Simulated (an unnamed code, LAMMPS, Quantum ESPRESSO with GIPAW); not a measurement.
# Al8Ba3O15: from melt to NMR spectrum

Aim: build a small model, relax it by DFT, and compute the NMR parameters of every atom, sorted by its surroundings. The system is an aluminate glass of 26 atoms, Al8Ba3O15.

## (1) A classical quench

A disordered network takes many picoseconds of dynamics to form, which is cheap only with a classical potential.

4 Al2O3 and 3 BaO are placed at random in a cube, melted at 3000 K and cooled at 20 K/ps under a pair potential with partial charges, then annealed from 600 K and put through a short minimisation. The parameters are a working set for making starting structures, not a validated force field for this composition.

Contents of glass.data:

```
glass

26 atoms
3 atom types

0 7.2048 xlo xhi
0 7.2048 ylo yhi
0 7.2048 zlo zhi

Masses

1 26.982 # Al
2 137.327 # Ba
3 15.999 # O

Atoms # charge

1 1 1.8000 0.7792 2.2812 6.3049
2 1 1.8000 0.8323 0.5207 3.5590
3 1 1.8000 1.6977 2.8702 3.3613
4 1 1.8000 3.1587 4.4126 4.2602
5 1 1.8000 4.1496 0.5308 0.2000
6 1 1.8000 6.2129 3.8301 4.6017
7 1 1.8000 5.5174 5.2888 6.1697
8 1 1.8000 6.6313 2.6586 2.0724
9 2 1.2000 3.7374 1.9476 4.9537
10 2 1.2000 1.1964 6.6576 6.3245
11 2 1.2000 5.0202 6.1917 3.6493
12 3 -1.2000 2.0355 4.7052 7.0220
13 3 -1.2000 5.8206 6.8026 1.0934
14 3 -1.2000 1.4711 4.6727 2.5199
15 3 -1.2000 2.3349 2.0657 1.9056
16 3 -1.2000 5.9021 0.5364 3.3925
17 3 -1.2000 5.1126 3.4349 0.4878
18 3 -1.2000 0.8023 3.9357 0.9303
19 3 -1.2000 2.0430 0.3949 5.0877
20 3 -1.2000 0.1201 4.9519 6.8711
21 3 -1.2000 4.9678 3.5815 2.6689
22 3 -1.2000 5.7933 2.3136 5.6278
23 3 -1.2000 3.0463 5.6346 2.6824
24 3 -1.2000 2.3068 0.2273 0.2654
25 3 -1.2000 4.1372 0.0955 5.0753
26 3 -1.2000 1.2445 0.2253 1.7286
```

Contents of in.glass:

```
units metal
atom_style charge
boundary p p p
read_data glass.data
pair_style hybrid/overlay coul/dsf 0.25 8.0 pedone 5.5
pair_coeff * * coul/dsf
pair_coeff 1 1 pedone 0 1 1 20 # Al-Al
pair_coeff 1 2 pedone 0 1 1 20 # Al-Ba
pair_coeff 1 3 pedone 0.361581 1.900442 2.164818 0.9 # Al-O
pair_coeff 2 2 pedone 0 1 1 20 # Ba-Ba
pair_coeff 2 3 pedone 0.065011 1.547596 3.39341 5 # Ba-O
pair_coeff 3 3 pedone 0.042395 1.379316 3.618701 22 # O-O
neigh_modify every 1 delay 0 check yes one 4000
minimize 1e-6 1e-6 300 3000
reset_timestep 0
timestep 0.001
velocity all create 3000 310 mom yes rot yes
thermo_style custom step temp pe press vol density
thermo 5000
fix 1 all nvt temp 3000 3000 0.1
run 20000
unfix 1
timestep 0.002
thermo 5625
dump 1 all custom 13500 quench.dump id type xs ys zs
dump_modify 1 sort id
fix 2 all nvt temp 3000 300 0.1
run 67500
unfix 2
undump 1
thermo 2500
fix 3 all npt temp 600 300 0.1 iso 1.0 1.0 1.0
run 15000
unfix 3
fix 4 all box/relax iso 0.0
minimize 1e-10 1e-8 2000 20000
write_dump all custom final.dump id type xs ys zs modify sort id
```

Run with:

```
> lmp -in in.glass -log none -nocite
```

Numbers of over 12 decimals in the logs are rounded to 6 here.

Output:

```text
LAMMPS
  orthogonal box = (0 0 0) to (7.2048 7.2048 7.2048)
  26 atoms
   Step          Temp          E_pair         E_mol          TotEng         Press
         0   0             -119.29622      0             -119.29622      509558.32
        68   0             -308.9735       0             -308.9735      -16323.368
68 steps with 26 atoms
Minimization stats:
  Stopping criterion = energy tolerance
  Energy initial, next-to-last, final =
     -119.296215655341  -308.973335087031  -308.973497914247
   Step          Temp          PotEng         Press          Volume        Density
         0   3000          -308.9735       11363.843      373.99499      3.8531323
      5000   4171.0188     -298.44633      21759.548      373.99499      3.8531323
     10000   3145.6296     -300.38811      29938.286      373.99499      3.8531323
     15000   3620.6602     -299.91978      60725.558      373.99499      3.8531323
     20000   2466.1584     -298.6693       6972.6752      373.99499      3.8531323
20000 steps with 26 atoms
   Step          Temp          PotEng         Press          Volume        Density
     20000   2466.1584     -298.6693       6972.6752      373.99499      3.8531323
     22500   2721.5143     -300.21949     -9206.4971      373.99499      3.8531323
     28125   3051.6867     -300.9427       9339.5571      373.99499      3.8531323
     33750   3065.6611     -300.44585      5076.3799      373.99499      3.8531323
     39375   2388.4923     -302.31455      15206.371      373.99499      3.8531323
     45000   1962.7644     -301.54685      22557.333      373.99499      3.8531323
     50625   1564.3422     -305.49944     -26320.983      373.99499      3.8531323
     56250   1316.2117     -302.92822     -14195.319      373.99499      3.8531323
     61875   1428.7133     -304.74872      13161.107      373.99499      3.8531323
     67500   932.68975     -307.04535     -18015.563      373.99499      3.8531323
     73125   896.64397     -307.96254     -21979.961      373.99499      3.8531323
     78750   709.06002     -308.30867     -35298.346      373.99499      3.8531323
     84375   409.39881     -308.46739     -11035.242      373.99499      3.8531323
     87500   289.4988      -309.16993     -29205.922      373.99499      3.8531323
67500 steps with 26 atoms
   Step          Temp          PotEng         Press          Volume        Density
     87500   289.4988      -309.16993     -29205.922      373.99499      3.8531323
     90000   683.00373     -308.94976     -14262.13       360.39396      3.9985471
     92500   445.86645     -308.3591      -4677.3975      368.37264      3.9119415
     95000   441.53016     -308.69459      15054.259      356.89513      4.0377469
     97500   366.17966     -309.35387      13580.28       352.67969      4.0860085
    100000   313.95808     -309.23051     -1820.8104      359.99559      4.0029718
    102500   227.45327     -309.52441     -17470.816      358.17547      4.0233136
15000 steps with 26 atoms
WARNING: Energy due to 1 extra global DOFs will be included in minimizer energies
   Step          Temp          PotEng         Press          Volume        Density
    102500   227.45327     -309.52441     -17470.816      358.17547      4.0233136
    102602   227.45327     -310.36332      4468.2143      352.71577      4.0855905
102 steps with 26 atoms
Minimization stats:
  Stopping criterion = energy tolerance
  Energy initial, next-to-last, final =
     -309.524409109853  -310.363317818587  -310.363317840083
```

## (2) DFT relaxation

Shieldings move by ppm for hundredths of an ångström, so the atoms must first be relaxed by DFT. Cell and atoms are free.

This step: DFT, PBE, plane waves, PAW, scalar-relativistic, relaxation; PAW set soft_1 (unnamed code).

Contents of input.yaml:

```yaml
crystal:
  lattice:
    - [7.0654792623, 0.0, 0.0]
    - [0.0, 7.0654792623, 0.0]
    - [0.0, 0.0, 7.0654792623]
  atoms:
    - { symbol: Al, position: [0.61456, 0.933231, 0.677252] }
    - { symbol: Al, position: [0.368421, 0.407099, 0.131291] }
    - { symbol: Al, position: [0.018852, 0.605559, 0.326931] }
    - { symbol: Al, position: [0.296737, 0.960147, 0.414169] }
    - { symbol: Al, position: [0.964109, 0.191966, 0.532489] }
    - { symbol: Al, position: [0.286737, 0.234142, 0.772814] }
    - { symbol: Al, position: [0.635683, 0.773751, 0.127419] }
    - { symbol: Al, position: [0.384395, 0.569329, 0.531412] }
    - { symbol: Ba, position: [0.858513, 0.543937, 0.801428] }
    - { symbol: Ba, position: [0.756058, 0.184785, 0.173784] }
    - { symbol: Ba, position: [0.195459, 0.840679, 0.935837] }
    - { symbol: O, position: [0.273277, 0.468556, 0.719484] }
    - { symbol: O, position: [0.457221, 0.891448, 0.245514] }
    - { symbol: O, position: [0.568399, 0.707501, 0.591158] }
    - { symbol: O, position: [0.383752, 0.042907, 0.638005] }
    - { symbol: O, position: [0.757663, 0.072727, 0.550898] }
    - { symbol: O, position: [0.926166, 0.420564, 0.455216] }
    - { symbol: O, position: [0.6897, 0.893072, 0.907982] }
    - { symbol: O, position: [0.110494, 0.095832, 0.362307] }
    - { symbol: O, position: [0.191997, 0.728863, 0.462173] }
    - { symbol: O, position: [0.391892, 0.215119, 0.984702] }
    - { symbol: O, position: [0.423623, 0.395575, 0.36684] }
    - { symbol: O, position: [0.546103, 0.559308, 0.05108] }
    - { symbol: O, position: [0.050137, 0.171195, 0.76496] }
    - { symbol: O, position: [0.852386, 0.748629, 0.225087] }
    - { symbol: O, position: [0.143635, 0.512167, 0.13158] }
  symmetry: { detect: false }
kpoints:
  mp_grid: { grid: [2, 2, 2] }
scf:
  occupations: { method: fermi_dirac, width: 0.05 }
hamiltonian:
  xc: pbe
  pseudopotentials: { kind: paw, paw: { folder: soft_1 } }
output:
  forces: true
  stress: true
relax:
  f_tol: 0.04
  max_steps: 160
  escape_saddle: false
  cell: { stress_tol: 0.4, fix: [] }
```

Run with:

```
> dft run input.yaml --threads 4 --pin off --max-ram 14336MiB --backend cpu --events-out ev --progress --plain --runs-dir out
```

Output:

```text
Engine: dft, aarch64-unknown-linux-gnu
Pseudopotentials: kind: paw
Pseudopotential: Al, paw, valence charge 3, recommended cutoff 420 eV (normal), soft_1/Al.paw
Pseudopotential: Ba, paw, valence charge 10, recommended cutoff 420 eV (normal), soft_1/Ba.paw
Pseudopotential: O, paw, valence charge 6, recommended cutoff 420 eV (normal), soft_1/O.paw
Functional definition: PBE
  parameter kappa = 0.804
  parameter beta = 0.066725
  exchange = pbe_x(kappa = kappa, mu = beta*pi^2/3)
  correlation = pbe_c(beta = beta)
Crystal: 26 atoms, lattice volume = 352.716 Å³
Basis set: ecut = 420 eV, 6931 PW (Γ), exchange–correlation on 96×96×96 points (8 copies of the dense FFT grid, shifted against one another)
Bands: 98, of which v1, the nominal top of the filled ones, is band 72 counted from 1 (71 counted from 0)
Symmetry: 1 space group operations
k-points: 8
Non-local potential: Al, projectors of the file, l = 0: 2, l = 1: 2, l = 2: 1
Non-local potential: Ba, projectors of the file, l = 0: 3, l = 1: 2, l = 2: 2, l = 3: 2
Non-local potential: O, projectors of the file, l = 0: 2, l = 1: 2, l = 2: 1
PAW form: soft (Blöchl's): semilocal exchange-correlation on the pseudo side does not see the compensation charge
PAW one-centre angular grid: Al, 110 points (default); XC on 64 Gauss nodes
PAW one-centre angular grid: Ba, 194 points (default); XC on 64 Gauss nodes
PAW one-centre angular grid: O, 110 points (default); XC on 64 Gauss nodes
Initial density: superposition of atomic densities (chi_scale 0.1, normalization cell, long waves kept (reshape's long-wave potential 0.29 eV rms))
Initial wavefunctions: pseudopotential atomic-orbital guess
Functional: x = pbe(κ = 0.804, μ = 0.219515), c = pbe(β = 0.066725)
SCF iter   1: F=—  HF=-30704.741127 eV  |F-HF|=—  |Δ(HF+E_count)|=         —  Δρ=7.48e-2  dr2=2.81e1  ethr=3.10e-3  ⟨swp⟩=10.5  Hψ=4521  notcnv=0  defer=104
preconditioner: auto → Resta (q_TF=auto, 2.350 Å⁻¹)  ε∞=4.3  [insulator: Δε(μ)=1.818 eV  Ē_g=12.706 eV  σ=0.050 eV  W_gap=1.00  n_scr=80 (ndim 8)  ℏωp=23.2 eV  f_vac=0.000  D(μ)=0.00/eV (n_scr^D=0)  ε∞_Penn≈4.3]
SCF iter   2: F=—  HF=-30698.345558 eV  |F-HF|=—  |Δ(HF+E_count)|=    6.40e0  Δρ=3.60e-2  dr2=7.21e0  ethr=3.10e-3  ⟨swp⟩=3.0  Hψ=1548  notcnv=0  defer=153
SCF iter   3: F=—  HF=-30696.579128 eV  |F-HF|=—  |Δ(HF+E_count)|=    1.77e0  Δρ=1.66e-2  dr2=1.65e0  ethr=3.10e-3  ⟨swp⟩=4.1  Hψ=1193  notcnv=0  defer=153
SCF iter   4: F=—  HF=-30696.231092 eV  |F-HF|=—  |Δ(HF+E_count)|=   3.48e-1  Δρ=4.38e-3  dr2=6.23e-2  ethr=1.15e-3  ⟨swp⟩=3.9  Hψ=1497  notcnv=0  defer=151
SCF iter   5: F=—  HF=-30696.263351 eV  |F-HF|=—  |Δ(HF+E_count)|=   3.23e-2  Δρ=2.92e-3  dr2=2.46e-2  ethr=4.32e-5  ⟨swp⟩=2.0  Hψ=1242  notcnv=0  defer=151
SCF iter   6: F=—  HF=-30696.261229 eV  |F-HF|=—  |Δ(HF+E_count)|=   2.12e-3  Δρ=6.18e-4  dr2=1.91e-3  ethr=1.71e-5  ⟨swp⟩=2.0  Hψ=1185  notcnv=0  defer=151
SCF iter   7: F=—  HF=-30696.262959 eV  |F-HF|=—  |Δ(HF+E_count)|=   1.73e-3  Δρ=2.48e-4  dr2=2.40e-4  ethr=1.32e-6  ⟨swp⟩=2.0  Hψ=1073  notcnv=0  defer=151
SCF iter   8: F=—  HF=-30696.263110 eV  |F-HF|=—  |Δ(HF+E_count)|=   1.51e-4  Δρ=1.76e-4  dr2=8.59e-5  ethr=1.66e-7  ⟨swp⟩=2.0  Hψ=1185  notcnv=0  defer=151
SCF iter   9: F=—  HF=-30696.263316 eV  |F-HF|=—  |Δ(HF+E_count)|=   2.06e-4  Δρ=3.15e-5  dr2=4.94e-6  ethr=5.96e-8  ⟨swp⟩=2.1  Hψ=1326  notcnv=0  defer=151
SCF iter  10: F=—  HF=-30696.263322 eV  |F-HF|=—  |Δ(HF+E_count)|=   5.90e-6  Δρ=1.53e-5  dr2=7.64e-7  ethr=3.43e-9  ⟨swp⟩=2.0  Hψ=1083  notcnv=0  defer=151
SCF iter  11: F=—  HF=-30696.263322 eV  |F-HF|=—  |Δ(HF+E_count)|=   2.89e-7  Δρ=1.29e-5  dr2=4.50e-7  ethr=5.31e-10  ⟨swp⟩=2.0  Hψ=1185  notcnv=0  defer=151
SCF iter  12: F=-30696.263322 eV  HF=-30696.263322 eV  |F-HF|=6.98e-9  |Δ(HF+E_count)|=   4.51e-8  Δρ=1.85e-6  dr2=1.34e-8  ethr=6.94e-11  ⟨swp⟩=2.0  Hψ=2577  notcnv=0
[...]
SCF converged after 4 iterations
Free energy (F): -30699.130176 eV
Harris-Foulkes:  -30699.130176 eV  (|F-HF|=5.68e-9)
Internal energy: -30699.130176 eV  (E = F + TS)
E sigma→0 (E₀):  -30699.130176 eV
Fermi energy:    6.660326 eV
--- Per-component energies (eV) ---
  E_band       = -340.527082
  E_kinetic    = 3236.707882
  E_local      = -7708.920445  (includes V_loc(G=0)·N_el)
  E_nonlocal   = 1143.736960
  E_hartree    = 2904.198517
  E_xc         = -1987.001469
  E_vxc        = -2009.549686  (∫ρ·V_xc dr)
  E_paw        = -21788.582559  (= ΣΔE_a)
  E_vpaw       = -810.907415  (= ΣTr[D̂ρ^β])
  E_aug_tail   = 0.011680  (compensation charges beyond the density's cutoff)
  E_ewald      = -6499.280743
  E_smearing   = -0.000000  (= −TS)
  E_closure    = 0.000000  (closes the sum)
  Σ components = -30699.130176   (vs F -30699.130176, Δ=0.00e0)
--- Forces (eV/Å), atoms counted from 1 ---
  atom   1  Al    -0.01024108     0.01608081     0.00219120
  atom   2  Al    -0.00640537    -0.00231029     0.00384267
  atom   3  Al     0.00255543     0.00870736     0.00244271
  atom   4  Al     0.00609561     0.01491478     0.00524855
  atom   5  Al     0.00279585    -0.00816084    -0.00122299
  atom   6  Al    -0.00060814    -0.00692450     0.00104122
  atom   7  Al    -0.00333610     0.00367426     0.00899565
  atom   8  Al    -0.00401215    -0.00778698     0.00587943
  atom   9  Ba     0.00341939     0.00016415    -0.00046551
  atom  10  Ba     0.00349208    -0.00002476     0.00112121
  atom  11  Ba    -0.00737025     0.00219429     0.00595117
  atom  12  O      0.00186607     0.00685766    -0.00011515
  atom  13  O      0.00279431    -0.00741229    -0.01022923
  atom  14  O     -0.00233087    -0.00553977    -0.00413048
[...]
atom  22  O      0.00791086     0.00106874    -0.00603621
  atom  23  O     -0.00621814     0.00044197    -0.00600172
  atom  24  O     -0.00126847     0.00044294    -0.00560774
  atom  25  O     -0.00121223    -0.00170419    -0.00090777
  atom  26  O      0.00284486    -0.00003365     0.00136463
  max |Σ_I F_I| component: 2.39e-5 eV/Å
--- Stress (GPa, compression-positive) ---
        0.010360       0.003756       0.012608
        0.003774       0.060107      -0.009489
        0.012619      -0.009490       0.017105
  P = ⅓ Tr σ = 0.0292 GPa (0.292 kbar)
--- Relaxed structure (31 steps of the walk, 26 accepted, 2 SCFs on fresh bases) ---
  F+E_penalty+E_count = -30699.13017616 eV   max|allowed force component| = 1.608e-2 eV/Å   (the final SCF, on the basis selected at the relaxed cell)
  cell:  # Å, volume = 385.6350 Å³
    - [6.866246, -0.203586, 0.052170]
    - [-0.203586, 7.755542, -0.047637]
    - [0.052170, -0.047637, 7.248085]
  atoms:
    - { symbol: Al, position: [0.630369, 0.930110, 0.709608] }
    - { symbol: Al, position: [0.341396, 0.468527, 0.076039] }
    - { symbol: Al, position: [0.016192, 0.573303, 0.296876] }
    - { symbol: Al, position: [0.313076, 0.882182, 0.472565] }
    - { symbol: Al, position: [0.996341, 0.181348, 0.506723] }
    - { symbol: Al, position: [0.334811, 0.231555, 0.757589] }
    - { symbol: Al, position: [0.638682, 0.768438, 0.127582] }
    - { symbol: Al, position: [0.391632, 0.552611, 0.525479] }
    - { symbol: Ba, position: [0.836321, 0.515996, 0.767562] }
    - { symbol: Ba, position: [0.585452, 0.201904, 0.290677] }
    - { symbol: Ba, position: [0.116737, 0.940068, 1.049929] }
    - { symbol: O, position: [0.491198, 0.385426, 0.649364] }
    - { symbol: O, position: [0.448139, 0.872741, 0.251499] }
    - { symbol: O, position: [0.533710, 0.740617, 0.589382] }
    - { symbol: O, position: [0.386110, 0.013848, 0.689716] }
    - { symbol: O, position: [0.776431, 0.066664, 0.569094] }
    - { symbol: O, position: [0.923846, 0.367529, 0.379387] }
    - { symbol: O, position: [0.725013, 0.903290, 0.933343] }
    - { symbol: O, position: [0.158729, 0.045732, 0.391857] }
    - { symbol: O, position: [0.165906, 0.674460, 0.497729] }
    - { symbol: O, position: [0.352446, 0.249243, 0.998295] }
    - { symbol: O, position: [0.365690, 0.448551, 0.314526] }
    - { symbol: O, position: [0.558311, 0.579340, 0.00696478] }
    - { symbol: O, position: [0.091962, 0.270633, 0.712801] }
    - { symbol: O, position: [0.848170, 0.731950, 0.254407] }
    - { symbol: O, position: [0.119300, 0.572023, 0.062818] }
```

The job ended after 1.9 min (4 threads of Arm Neoverse V2, shared host; peak memory 1.2 GiB; 7.4 min of CPU time).

The steps of the relaxation (22 of 33):

```tsv
step	energy less that of the first step (eV)	largest force component (eV/Å)	pressure (GPa)	volume (Å³)
1	0.0000	1.5737	9.46	352.72
3	-1.7231	0.7424	0.56	372.57
4	-1.9747	0.2308	-0.05	375.61
6	-2.2107	0.2746	-0.21	378.37
7	-2.3229	0.2572	0.00	378.99
9	-2.4609	0.1668	0.05	380.08
10	-2.5086	0.2820	0.01	382.22
12	-2.5298	0.7491	0.13	386.50
13	-2.6109	0.1292	0.00	385.61
15	-2.6334	0.0878	-0.06	386.11
16	-2.6540	0.1187	-0.06	385.25
18	-2.6622	0.0344	0.00	385.12
19	-2.6646	0.0750	-0.08	384.60
21	-2.6676	0.0739	0.01	384.21
22	-2.6690	0.0750	0.03	383.94
24	-2.6627	0.2108	-0.13	381.03
25	-2.6805	0.0282	-0.03	382.73
27	-2.6821	0.0353	0.05	382.50
28	-2.6816	0.0435	-0.06	382.65
30*	-2.8482	0.0248	0.65	382.62
31	-2.8588	0.0261	0.30	384.14
33*	-2.8669	0.0161	0.03	385.64
```

Relaxation steps marked * repeat the geometry before them on a plane-wave basis chosen anew for their cell, so energy and pressure can jump there. Other such steps can lie between the rows shown. Relaxation steps 12, 17, 24, 26, 28 were tried and not accepted.

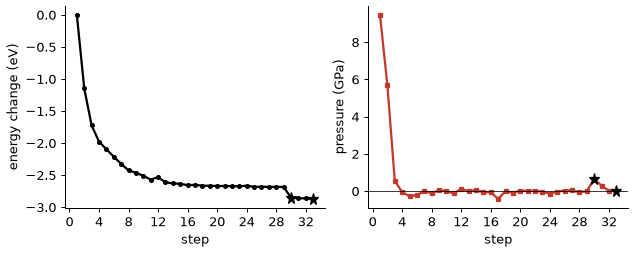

Energy and pressure along the relaxation. Stars mark steps on a basis chosen anew.

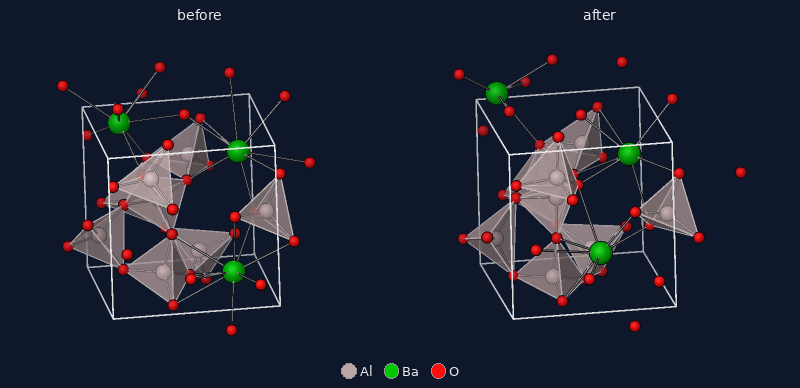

Before and after, at one scale. Bonds to atoms that aren't drawn are left out.

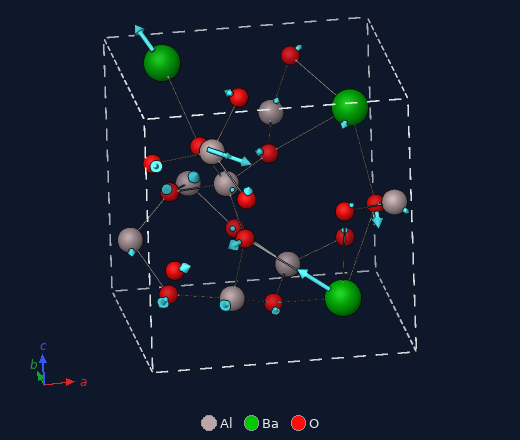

Displacements in the relaxation, scaled, measured against the changing cell; the longest in the cell stands for 1.73 Å. Bonds to atoms that aren't drawn are left out.

```tsv
cell as run	before	after	change
a (Å)	7.065	6.869	-2.8 %
b (Å)	7.065	7.758	+9.8 %
c (Å)	7.065	7.248	+2.6 %
α (°)	90.00	90.74	+0.8 %
β (°)	90.00	89.14	-1.0 %
γ (°)	90.00	93.20	+3.6 %
volume (Å³/atom)	13.57	14.83	+9.3 %
```

The atoms that moved most (Å, as changes of fractional coordinates times the final cell):

```tsv
atom	dx	dy	dz	length
O12	1.510	-0.686	-0.493	1.730
Ba10	-1.169	0.162	0.838	1.447
Ba11	-0.555	0.781	0.818	1.260
O24	0.264	0.765	-0.381	0.895
Al4	0.131	-0.611	0.428	0.757
O26	-0.183	0.472	-0.503	0.714
O22	-0.411	0.425	-0.385	0.706
O17	-0.009	-0.407	-0.547	0.682
```

The relaxed structure:

```xyz
26
Lattice="6.8662 -0.2036 0.0522 -0.2036 7.7555 -0.0476 0.0522 -0.0476 7.2481" Properties=species:S:1:pos:R:3 pbc="T T T"
Al    4.1759    7.0514    5.1319
Al    2.2527    3.5606    0.5466
Al    0.0099    4.4288    2.1253
Al    1.9947    6.7555    3.3995
Al    6.8306    1.1795    3.7161
Al    2.2913    1.6916    5.4975
Al    4.2356    5.8235    0.9214
Al    2.6040    4.1810    3.8028
Ba    5.6774    3.7950    5.5824
Ba    3.9939    1.4328    2.1278
Ba    0.6649    7.2170    7.5713
O     3.3281    2.8583    4.7139
O     2.9125    6.6654    1.8047
O     3.5446    5.6072    4.2645
O     2.6843   -0.0041    5.0186
O     5.3473    0.3318    4.1622
O     6.2883    2.6442    2.7805
O     4.8429    6.8134    6.7597
O     1.1010    0.3037    2.8463
O     1.0278    5.1733    3.5841
O     2.4213    1.8137    7.2422
O     2.4360    3.3893    2.2774
O     3.7159    4.3791    0.0520
O     0.6135    2.0462    5.1583
O     5.6880    5.4919    1.8533
O     0.7060    4.4091    0.4343
```

(Part 1 of 3 ends here.)

[Banner, clock, file and message-heading lines were taken out of the pw.x and gipaw.x logs.]

[Logs are printed without paths, hosts, clocks, repeated set-up lines and the standing remarks that a program may print on its own settings, such as how far it seeks lower states.]

[Hosts, paths, dates, database ids (printed as entryN), source tags and the programs' standing remarks are cut or masked in the printed files.]

[Where a shifted k mesh is named, it is that of the shielding runs; field gradients and relaxations by the unnamed code can have run on the unshifted mesh.]

[This study's Quantum ESPRESSO runs used a patched development version (8.0dev).]
